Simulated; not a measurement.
CHOS2 (charge −1)

Input file:

```
crystal:
  periodic: [false, false, false]
  atoms:
    - {symbol: O, position_ang: [0.036515, -0.431011, -0.990799]}
    - {symbol: H, position_ang: [-0.112098, 0.426046, -1.420112]}
    - {symbol: S, position_ang: [-0.217896, 1.520087, 0.681470]}
    - {symbol: C, position_ang: [0.029698, -0.120530, 0.337838]}
    - {symbol: S, position_ang: [0.263782, -1.394592, 1.391504]}
basis:
  gaussian: {orbitals: "def2-TZVPPD.json"}
total_charge: -1
hamiltonian: {xc: pbe0, dispersion: d4}
output: {orbitals: {seedname: orbitals}}
```

Launched as:

```sh
dft run in.yaml --threads 2 --pin off --events-out ev --progress --plain --max-ram 5222MiB
```

Geometry: PBE0-D4/def2-TZVPD.

These are results of RKS PBE0-D4/def2-TZVPPD, not measurements.

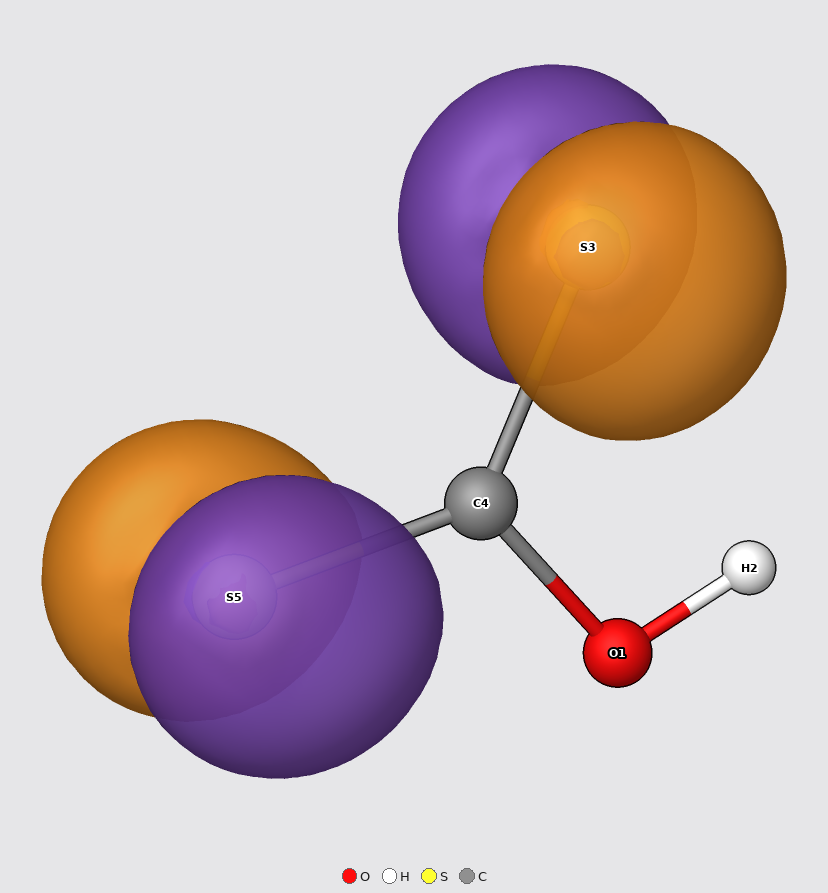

Figure 1. The HOMO−1 at ±0.15 Å⁻³ᐟ² (orange and purple are the two phases), seen at a tilt.

### Describe this orbital and give its energy.

Its weight (Hirshfeld) is mainly on S3 (about 50 %) and S5 (about 45 %); it changes sign across the molecular plane (π type). Its energy is −1.61 eV.

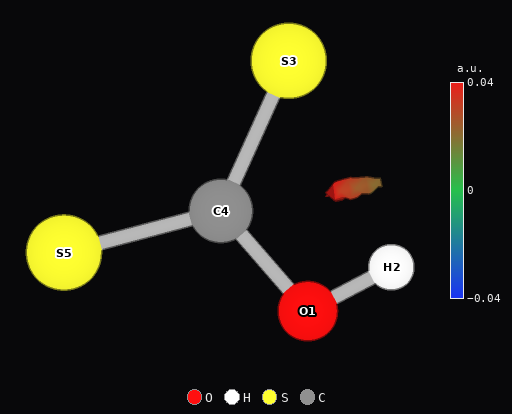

Figure 2. Non-covalent interaction (NCI) plot: the surface where the reduced density gradient is 0.5, for densities under 0.05 a.u., coloured by sign(λ₂)ρ; seen across its widest extent.

### What holds or crowds the atoms apart from the covalent bonds?

Near H2, O1 and C4: mostly steric crowding (olive to red).

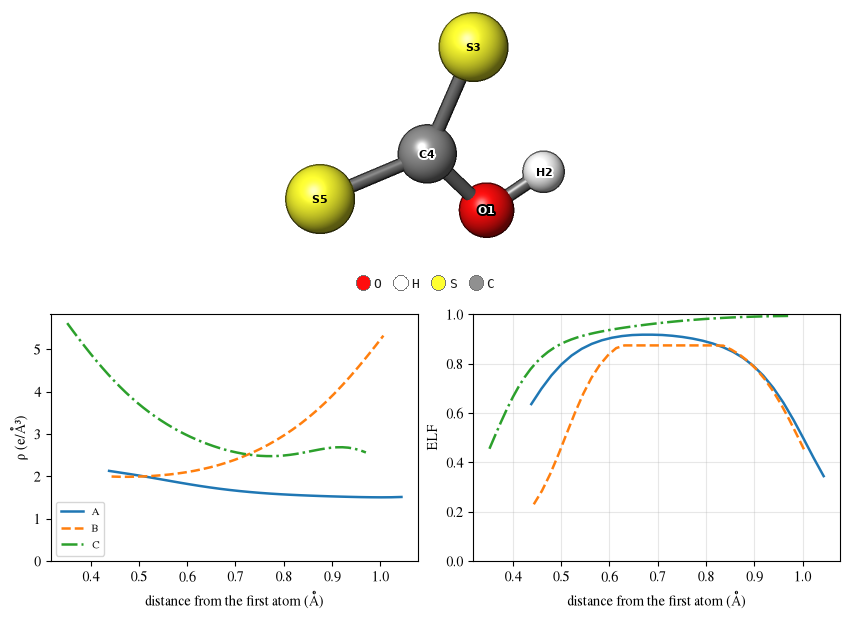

Figure 3. Electron density and electron localisation function along straight lines between neighbouring atoms. The curves leave out the atomic cores. The structure is drawn too.

### Which curve belongs to which contact (C–O, C–S and O–H)? The first atom named is at distance zero.

Curve A: C–S (1.67 Å): the density is about 1.6 e/Å³ at the midpoint; the ELF peaks at about 0.90 between the atoms (a covalent bond). Curve B: C–O (1.36 Å): ρ at the midpoint is about 2.3 e/Å³, with its minimum of 2 e/Å³ about 0.5 Å from C; the ELF peaks at about 0.85 between the atoms: a polar covalent bond. Curve C: O–H (0.97 Å): ρ at the midpoint is about 3.9 e/Å³; the ELF climbs to about 1 towards the hydrogen, as it does in any bond to H: a covalent bond by its length.

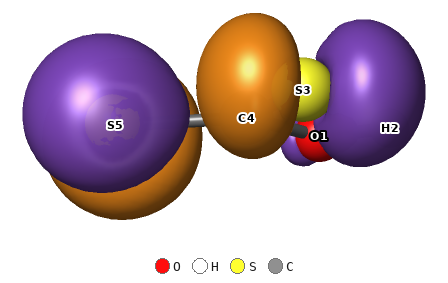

Figure 4. The HOMO at ±0.15 Å⁻³ᐟ² (orange and purple are the two phases), seen from one side.

### Where does this orbital lie, and at what energy?

It lies mainly on S5 (about 55 %) and S3 (about 40 %); it is symmetric in the molecular plane (an in-plane orbital: σ, lone-pair or in-plane π type); largely a combination of lone pairs on S5 and S3. Its energy is −1.14 eV.

Timing: the PBE0-D4/def2-TZVPPD run behind this (5 atoms in its input) took 3.4 s of wall time on 2 threads of Arm Neoverse V1. The host was shared with other jobs. The program was a development build.
